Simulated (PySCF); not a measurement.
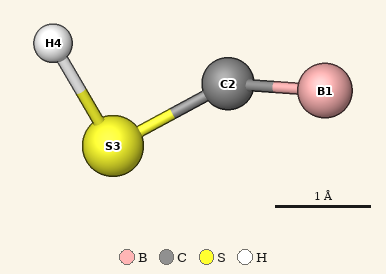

**Figure 1.** The starting structure (ball-and-stick view, seen at a tilt; atoms are numbered from 1 in the order of the input).

# Run report: CHBS, geometry relaxation

- system: CHBS
- method: RKS PBE-D4/def2-SVP, density fitting (PySCF 2.14.0)

Log
```
relax step 1: E = -12543.783810 eV, largest force component 15.4510 eV/A
relax step 2: E = -12546.479587 eV, largest force component 5.2922 eV/A
relax step 3: E = -12547.151189 eV, largest force component 1.6307 eV/A
relax step 4: E = -12547.253482 eV, largest force component 0.5794 eV/A
relax step 5: E = -12547.192981 eV, largest force component 2.0224 eV/A
relax step 6: E = -12547.273178 eV, largest force component 0.4084 eV/A
relax step 7: E = -12547.273972 eV, largest force component 0.7457 eV/A
relax step 8: E = -12547.264237 eV, largest force component 0.6137 eV/A
relax step 9: E = -12547.299255 eV, largest force component 0.1399 eV/A
relax step 10: E = -12547.300945 eV, largest force component 0.1003 eV/A
relax step 11: E = -12547.302389 eV, largest force component 0.1213 eV/A
relax step 12: E = -12547.302803 eV, largest force component 0.0765 eV/A
relax step 13: E = -12547.302980 eV, largest force component 0.0249 eV/A
```

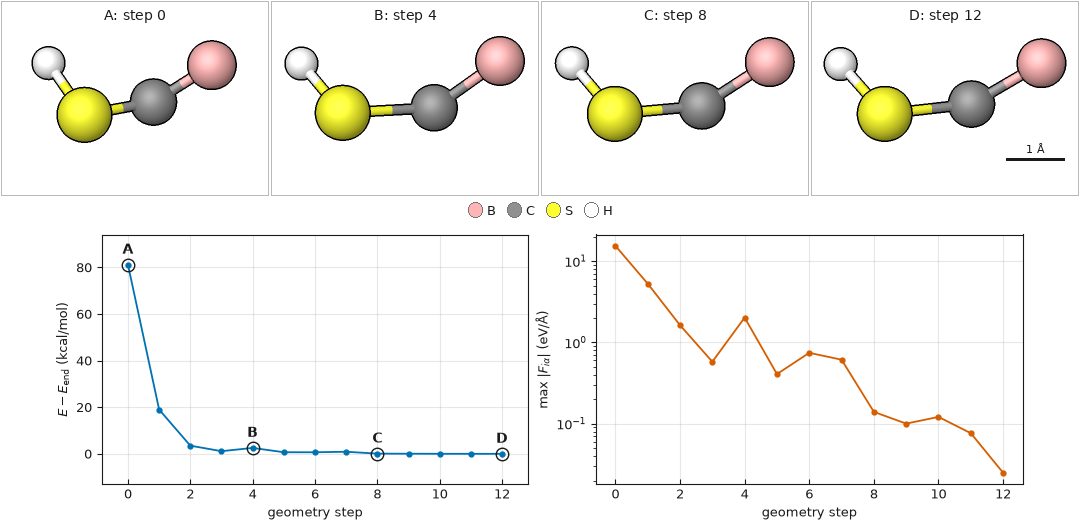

**Figure 2.** Frames of the relaxation (ball-and-stick view, seen at a tilt) above the curves, on which the letters mark them (the first geometry is step 0 here and step 1 in the log).

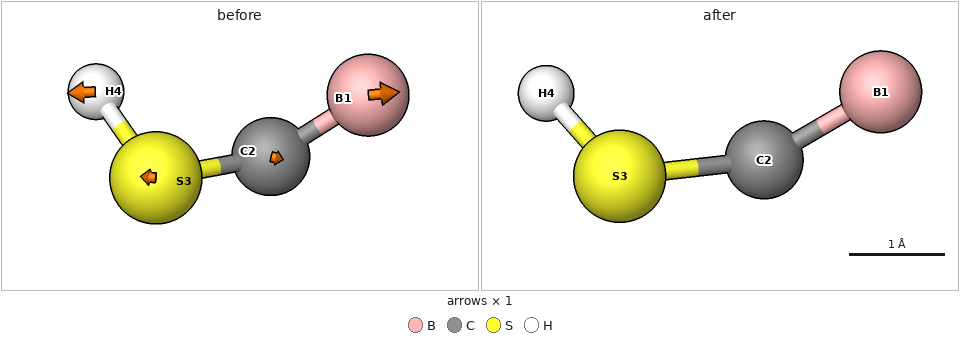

**Figure 3.** Before (left) and after (right) the relaxation, at one scale (ball-and-stick view, seen at a tilt). The orange arrows give the displacements, at true length. The energy falls by 81.2 kcal/mol in 12 geometry steps. Largest force component: 15 eV/Å at the start, 0.025 eV/Å at the end. B1 moves most after the best rigid fit: 0.35 Å. By element the largest moves are B 0.35 Å, H 0.31 Å, S 0.18 Å, C 0.15 Å. Among the contacts that change: C2–S3 1.377 → 1.634 Å, B1–C2 1.251 → 1.458 Å, S3–H4 1.372 → 1.401 Å. Among the angles that change: C2–S3–H4 91.7° → 104.7°, B1–C2–S3 133.7° → 139.2°. (Atoms are counted from 1 in the order of the input.)

```
Total energy -12547.302980 eV, <S^2> 0.0000
```

Trajectory as extended XYZ (Å, eV, eV/Å), 13 frames, from step=1 to step=13
```
4
Properties=species:S:1:pos:R:3:forces:R:3 step=1 energy=-12543.78381
B    -1.1660    1.0201    0.3110   -6.3900  10.5017   3.1661
C    -0.6004   -0.0638    0.0454  -11.0178  -4.2889   6.9964
S     0.4842   -0.4056   -0.7318   15.4510  -5.6094  -9.8535
H     1.2822   -0.5507    0.3754    1.9568  -0.6033  -0.3091
4
Properties=species:S:1:pos:R:3:forces:R:3 step=2 energy=-12546.47959
B    -1.2748    1.1237    0.3054   -2.6677   4.4808   1.2858
C    -0.7335   -0.0792    0.0366   -3.7552  -2.2868   2.0961
S     0.5576   -0.4051   -0.6559    5.2922  -1.8480  -4.4946
H     1.4506   -0.6393    0.3139    1.1307  -0.3458   1.1127
4
Properties=species:S:1:pos:R:3:forces:R:3 step=3 energy=-12547.15119
B    -1.3626    1.1441    0.2200   -1.2385   1.6307   0.5840
C    -0.8029   -0.1004   -0.1258    0.6469  -1.1262  -0.4514
S     0.7385   -0.2898   -0.6404    0.8719  -0.7474   0.6426
H     1.4270   -0.7537    0.5462   -0.2803   0.2427  -0.7754
4
Properties=species:S:1:pos:R:3:forces:R:3 step=4 energy=-12547.25348
B    -1.4604    1.1647    0.0065   -0.1236  -0.3139   0.0425
C    -0.8113   -0.1543   -0.0134    0.1161   0.5794   0.1513
S     0.6850   -0.5545   -0.5425    0.3448  -0.2591  -0.1304
H     1.5867   -0.4559    0.5492   -0.3375  -0.0063  -0.0634
4
Properties=species:S:1:pos:R:3:forces:R:3 step=5 energy=-12547.19298
B    -1.5211    1.1433   -0.1413    0.1260  -0.3150  -0.0291
C    -0.7945   -0.1292   -0.1420    1.7519  -0.0815  -0.1572
S     0.8477   -0.5206   -0.4630   -2.0224   0.3655  -0.5414
H     1.4666   -0.4932    0.7462    0.1446   0.0310   0.7278
4
Properties=species:S:1:pos:R:3:forces:R:3 step=6 energy=-12547.27318
B    -1.4587    1.1656   -0.0470   -0.0787  -0.0616  -0.0160
C    -0.7408   -0.1008   -0.0704    0.0706   0.0759  -0.2740
S     0.7649   -0.5802   -0.5494   -0.3000   0.1305   0.4084
H     1.4327   -0.4843    0.6669    0.3083  -0.1448  -0.1183
4
Properties=species:S:1:pos:R:3:forces:R:3 step=7 energy=-12547.27397
B    -1.5085    1.0883    0.1317   -0.5045   0.5131   0.0983
C    -0.7628   -0.1277   -0.0496    0.0670  -0.2771   0.1535
S     0.7341   -0.4546   -0.5978    0.1882  -0.1951  -0.7457
H     1.5365   -0.5056    0.5159    0.2493  -0.0411   0.4940
4
Properties=species:S:1:pos:R:3:forces:R:3 step=8 energy=-12547.26424
B    -1.6594    0.9711    0.0353    0.1249  -0.3200  -0.0088
C    -0.7693   -0.1999   -0.0337    0.2440   0.3753   0.0914
S     0.7635   -0.4466   -0.5636    0.2448  -0.0139   0.3260
H     1.6651   -0.3250    0.5628   -0.6137  -0.0415  -0.4086
4
Properties=species:S:1:pos:R:3:forces:R:3 step=9 energy=-12547.29925
B    -1.5984    1.0221    0.0616   -0.0641  -0.0311  -0.0108
C    -0.7436   -0.1515   -0.0649    0.1399   0.0669  -0.0188
S     0.7856   -0.4487   -0.5815   -0.0826  -0.0046   0.0498
H     1.5564   -0.4225    0.5862    0.0068  -0.0313  -0.0201
4
Properties=species:S:1:pos:R:3:forces:R:3 step=10 energy=-12547.30095
B    -1.6006    1.0301    0.0584   -0.0230  -0.0587  -0.0151
C    -0.7382   -0.1406   -0.0599   -0.0038   0.1003   0.0150
S     0.7811   -0.4586   -0.5794    0.0098  -0.0134   0.0135
H     1.5580   -0.4322    0.5843    0.0169  -0.0283  -0.0132
4
Properties=species:S:1:pos:R:3:forces:R:3 step=11 energy=-12547.30239
B    -1.6196    1.0262    0.0581    0.0617  -0.1043  -0.0254
C    -0.7293   -0.1270   -0.0589   -0.1124   0.1213   0.0474
S     0.7851   -0.4566   -0.5760    0.0321  -0.0012  -0.0390
H     1.5645   -0.4463    0.5855    0.0186  -0.0159   0.0171
4
Properties=species:S:1:pos:R:3:forces:R:3 step=12 energy=-12547.30280
B    -1.6068    1.0511    0.0433    0.0127  -0.0244  -0.0160
C    -0.7296   -0.1096   -0.0594   -0.0765   0.0394   0.0507
S     0.7787   -0.4722   -0.5682    0.0746  -0.0055  -0.0274
H     1.5577   -0.4749    0.5963   -0.0109  -0.0095  -0.0072
4
Properties=species:S:1:pos:R:3:forces:R:3 step=13 energy=-12547.30298
B    -1.6008    1.0650    0.0277    0.0068  -0.0024  -0.0136
C    -0.7295   -0.1001   -0.0626   -0.0104  -0.0041   0.0249
S     0.7799   -0.4802   -0.5615    0.0183   0.0132   0.0056
H     1.5490   -0.4912    0.6097   -0.0148  -0.0067  -0.0170
```

The run was set up as follows.

Input file
```python
import json, numpy as np
from pyscf import gto, scf, dft, mp, cc
EV, BOHR = 27.211386245988, 0.529177210903
mol = gto.M(atom="""
B -1.165978 1.020074 0.310993
C -0.600387 -0.063804 0.045379
S 0.484160 -0.405552 -0.731766
H 1.282205 -0.550719 0.375394
""", basis="def2-svp", charge=0, spin=0, max_memory=4335, verbose=0)
def mean_field(mol, dm=None):
    mf = dft.RKS(mol, xc="pbe").density_fit()
    mf.conv_tol = 1e-9; mf.grids.level = 4
    mf.kernel(dm0=dm)
    if not mf.converged: mf = mf.newton().run(mf.mo_coeff, mf.mo_occ)
    assert mf.converged
    return mf
def d4(mol):
    from pyscf.dispersion.dftd4 import DFTD4Dispersion
    real = gto.M(atom=[(mol.atom_pure_symbol(i), mol.atom_coord(i)) for i in range(4)], unit='B', charge=mol.charge, spin=None, basis='def2-svp', verbose=0)
    r = DFTD4Dispersion(real, xc="pbe", atm=True).get_dispersion(grad=True); return r["energy"], r["gradient"]
def energy_and_gradient(mol, dm=None):
    mf = mean_field(mol, dm); e, g = d4(mol)
    return mf, (mf.e_tot + e) * EV, (mf.nuc_grad_method().kernel()[:4] + g) * EV / BOHR
out = {}
# rational-function steps on a BFGS-updated Hessian; the first Hessian (eV/A^2) comes from GFN2-xTB
H = np.load("h0.npy"); x = mol.atom_coords(unit="A").ravel(); dm = old = None; trust = 0.2; steps = []
for it in range(90):
    mol.set_geom_(x.reshape(-1, 3), unit="A"); mf, e, g = energy_and_gradient(mol, dm); g = g.ravel(); dm = mf.make_rdm1()
    print(f"relax step {it + 1}: E = {e:.6f} eV, largest force component {abs(g).max():.4f} eV/A", flush=True); steps.append([e, x.reshape(-1, 3).tolist(), (-g).reshape(-1, 3).tolist()])
    if abs(g).max() < 0.03: out['converged'] = True; break
    if old is not None:
        s, z = x - old[0], g - old[1]
        if s @ z > 1e-8: H = H + np.outer(z, z) / (s @ z) - np.outer(H @ s, H @ s) / (s @ H @ s)
        trust = max(0.03, trust / 2) if e > old[2] + 1e-4 else min(0.35, trust * 1.3)
    w, V = np.linalg.eigh(H); w = np.maximum(abs(w), 0.08); f = V.T @ g; M = np.diag(np.append(w, 0.0)); M[-1, :-1] = M[:-1, -1] = f
    dx = V @ (-f / (w - np.linalg.eigvalsh(M)[0])); big = np.linalg.norm(dx.reshape(-1, 3), axis=1).max(); dx *= min(1, trust / big)
    old = (x, g, e); x = x + dx
out.update(energy=e, forces=steps[-1][2], positions=steps[-1][1], steps=steps)
out['s2'] = mf.spin_square()[0]; out['nelec'] = mol.nelec
print(f"Total energy {out['energy']:.6f} eV, <S^2> {out['s2']:.4f}")
json.dump(out, open("out.json", "w"), default=float)
```

Launch command:
```bash
OMP_NUM_THREADS=2 python run.py
```

Results in brief

```csv
quantity,value
outcome,converged
total energy,−12547.3030 eV
largest force (length of the vector) at the end,0.027 eV/Å
hardware,"2 threads of Arm Neoverse V2, 23 GiB of memory available, shared host"
wall time,31 s (CPU time 57 s)
peak memory,0.52 GiB
```
